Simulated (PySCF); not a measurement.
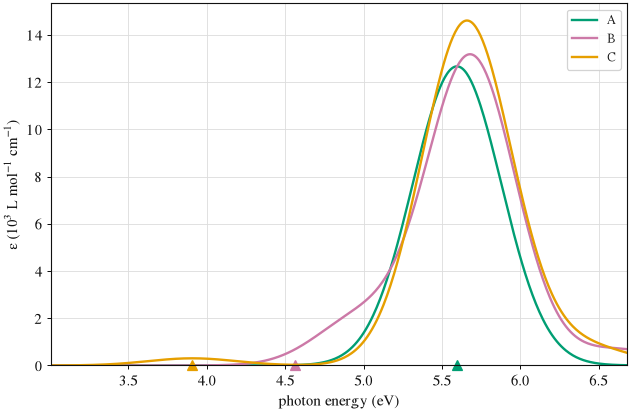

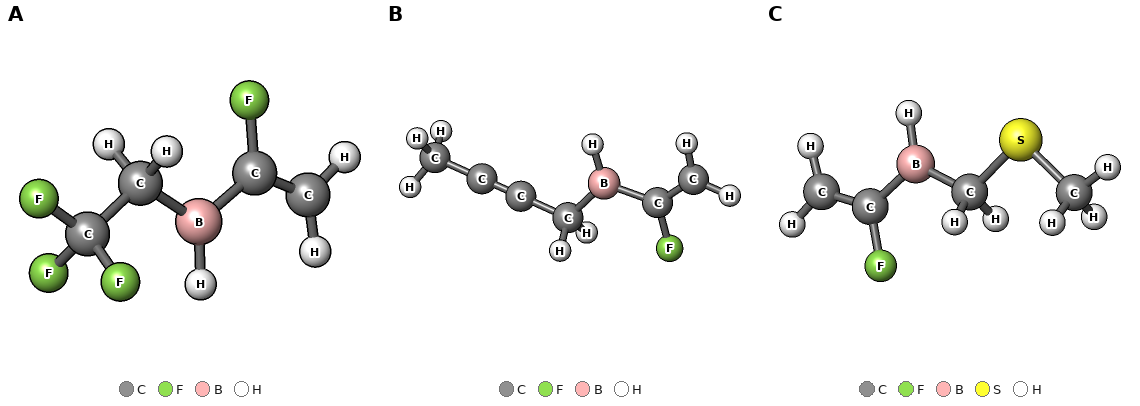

Related molecules: A is C₄H₅BF₄, SMILES C=C(F)BCC(F)(F)F; B is C₆H₈BF, SMILES C=C(F)BCC#CC; C is C₄H₈BFS, SMILES C=C(F)BCSC. Vertical TDDFT absorption, CAM-B3LYP/def2-SVPD in PySCF, at a GFN2-xTB geometry (no frequency check); Gaussians of 1/e half-width 0.40 eV, triangles mark S1, and the range ends where the computed states of one molecule run out.

### How does the lowest singlet move?

A: 5.60 eV (f = 0.312, mainly HOMO → LUMO (98 %)); B: 4.56 eV (f = 0.000, mainly HOMO → LUMO (92 %)); C: 3.91 eV (f = 0.008, mainly HOMO → LUMO (98 %)). From A to B it shifts 1.03 eV to the red, but one of these states is bright and the other nearly dark, so it isn't one band that moves. From A to C it shifts 1.69 eV to the red, but one of these states is bright and the other nearly dark, so it isn't one band that moves.

### And the brightest state of each within the range drawn?

A: S1 at 5.60 eV, f = 0.31; B: S3 at 5.68 eV, f = 0.32; C: S3 at 5.65 eV, f = 0.35.

Caveats, for all or some of the runs: core orbitals are frozen in the response; one conformer of a flexible molecule; the tight-binding geometry is rougher than a DFT one and adds to the error.

Timing: 3 timed runs behind this (TDDFT CAM-B3LYP/def2-SVPD; inputs of 14 to 16 atoms) took 54 to 69 s of wall time each, on one thread of Arm Neoverse V1. The hosts were shared, so the times are rough.
